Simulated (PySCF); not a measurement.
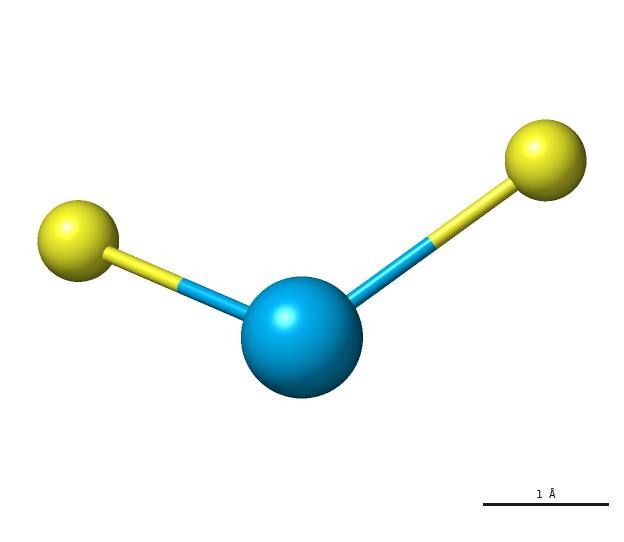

Every bond is drawn as one stick, whatever its order. Colours: thorium blue, sulfur yellow.

The species is neutral and a spin singlet.

Identify the structure.

The molecule is ThS₂. This geometry has C2v symmetry. Coordination: 1 Th bent.

The parts below concern this one geometry. Atoms keep their numbers from picture to picture. The geometry was computed by an optimisation with B3LYP/RSC97/def2-SVP with core potentials.

Dipole moment

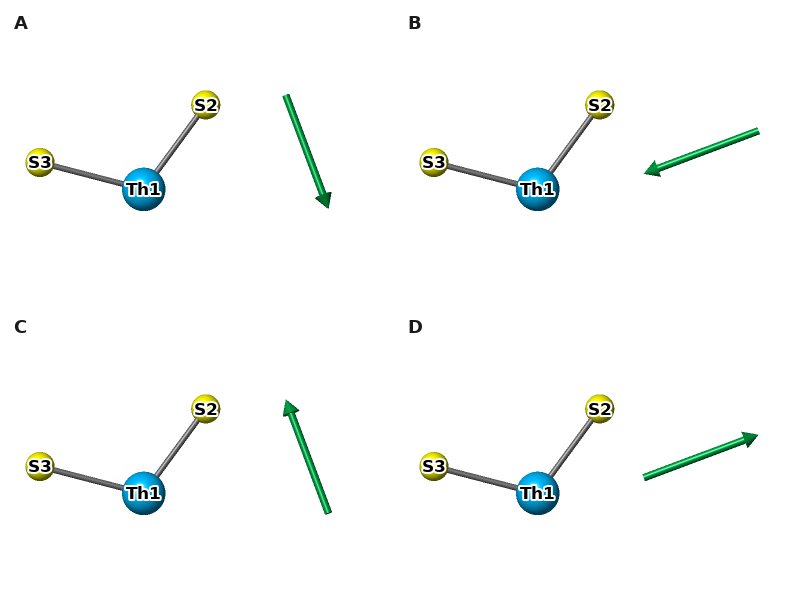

The same molecule four times, each with an arrow. Level of theory: RKS-based B3LYP, Th Stuttgart RSC 1997 with ECP60, S def2-SVP; scalar-relativistic core potentials; density fitting (PySCF 2.14.0).

**Which arrow points along the dipole moment, from the negative to the positive end?**

A. The dipole moment is 7.96 D; it points from the side of S2, S3 to the side of Th1 (the outermost atoms at the two ends).

Vibrations

Harmonic vibrations computed with RKS-based B3LYP, Th Stuttgart RSC 1997 with ECP60, S def2-SVP; scalar-relativistic core potentials; density fitting (PySCF 2.14.0) at a stationary point of the same level.

**How many vibrational modes are there, and where do they lie?**

3 modes: 105, 433, 456 cm⁻¹.

Charges

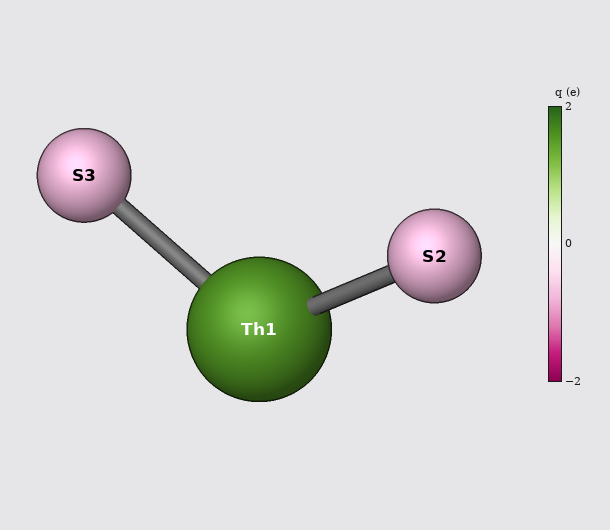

Atoms are coloured by their atomic polar tensor charges. Method: RKS-based B3LYP, Th Stuttgart RSC 1997 with ECP60, S def2-SVP; scalar-relativistic core potentials; density fitting (PySCF 2.14.0).

Give the atomic polar tensor charges atom by atom.

```
atom  value (e)
 Th1       1.54
  S2      −0.77
  S3      −0.77
```

The search tried a few shapes and spins; others may lie lower.

Time and hardware: the PySCF run behind this (3 atoms in its input) took 29 s on 4 threads (processor not recorded).
